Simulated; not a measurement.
```yaml
crystal:
  periodic: [false, false, false]
  atoms:
    - {symbol: C, position_ang: [-0.356830, 0.899672, -0.536972]}
    - {symbol: O, position_ang: [0.553248, -0.101014, -0.598849]}
    - {symbol: C, position_ang: [0.390702, -0.806375, 0.493680]}
    - {symbol: H, position_ang: [-1.408860, 0.562183, -0.589309]}
    - {symbol: H, position_ang: [-0.281214, 1.440250, -1.692725]}
    - {symbol: H, position_ang: [-0.311972, 1.608721, 0.077760]}
    - {symbol: H, position_ang: [-0.538625, -1.538023, 0.648449]}
    - {symbol: H, position_ang: [1.283592, -1.514743, 0.462851]}
    - {symbol: H, position_ang: [0.767903, -0.245683, 1.605310]}
basis:
  gaussian: {orbitals: def2-TZVPP}
hamiltonian: {xc: pbe0, dispersion: d4}
output: {forces: true}
```

Geometry: atoms displaced at random (about 0.09 Å) from a stationary point of PBE0-D4.

Describe the molecule in this file.

Formula C2H6O. Its SMILES string is `COC`. It has no ring. Among its groups: ether. Coordination, clear cases only: 1 C tetrahedral; 1 O bent.

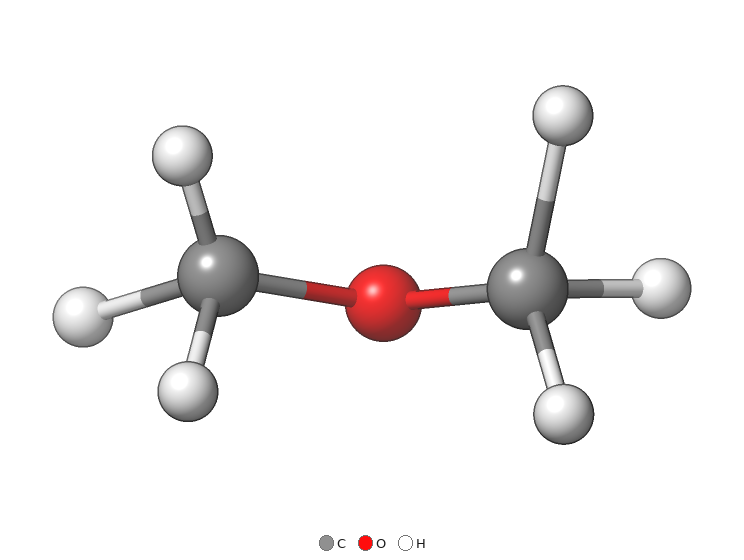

The picture comes from a calculation with the program.

The PBE0-D4/def2-TZVPP run behind this (9 atoms in its input) took 3.3 s of wall time on 2 threads (processor not recorded). The program was a development build.
